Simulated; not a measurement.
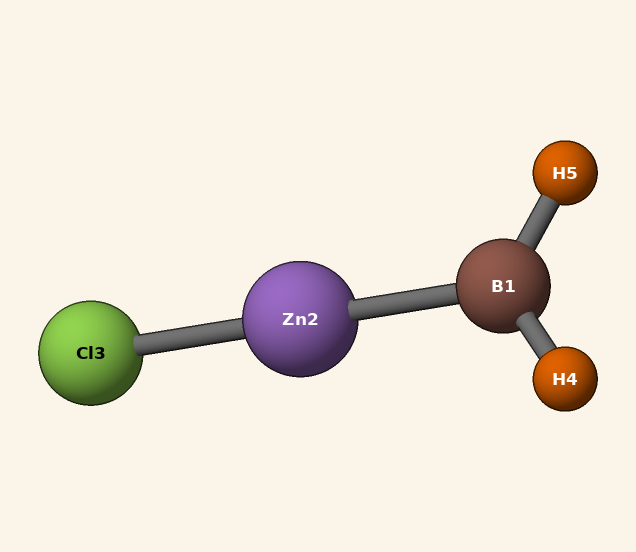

The questions are on Mulliken charges. The computed structure is the end point of a PBE0-D4/def2-TZVP optimisation. No frequency run is at hand to confirm it as a minimum. Method: RKS PBE0-D4/def2-TZVP.

List the Mulliken charges.

```json
{"atom": "B1", "value (e)": "0.01"}
{"atom": "Zn2", "value (e)": "0.26"}
{"atom": "Cl3", "value (e)": "−0.35"}
{"atom": "H4", "value (e)": "0.04"}
{"atom": "H5", "value (e)": "0.04"}
```

Mulliken values depend strongly on the basis set and can even reverse the polarity of a bond.

Time and hardware: a run of the PBE0-D4/def2-TZVP calculation behind this (5 atoms in its input) took 4 s on 2 threads of AMD EPYC 9R45. The host was shared, so the time is rough. The program was a development build.
